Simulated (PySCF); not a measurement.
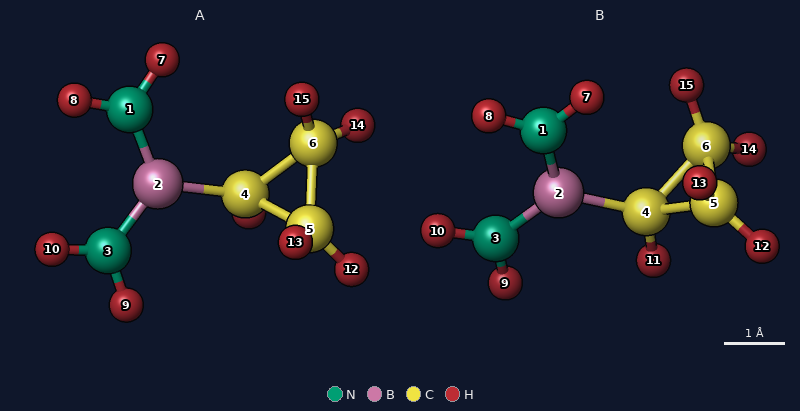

Two geometries of C3H9BN2, drawn at one scale. One is the start of a relaxation, the other its converged end. A ball-and-stick model, seen face on.

These are results of PBE0-D3(BJ)/def2-SVP geometry optimisation, gas phase in PySCF 2.14.0, density-fitted response routines, not measurements. 

Which one is relaxed?

Answer. Structure B is the relaxed one. The start comes from GFN2-xTB. H7 moves most after the best rigid fit: 1.28 Å. By element the largest moves are H 1.28 Å, N 0.71 Å, C 0.52 Å, B 0.16 Å. Some distances before and after: C5–H12 1.081 → 1.094 Å, B2–N3 1.405 → 1.417 Å, C4–H11 1.087 → 1.096 Å, C4–C6 1.502 → 1.512 Å. Among the angles between lasting bonds that change: B2–C4–C6 122.7° → 120.4°. Among other motions, torsion angles change about B2–C4 by about 65°. After 21 geometry steps the energy has fallen by 0.075 eV. The largest force component goes from 0.48 to 0.012 eV/Å.

Timing: the PBE0-D3(BJ)/def2-SVP geometry optimisation behind this (15 atoms in its input) took 1.8 min of wall time on one thread (processor not recorded).
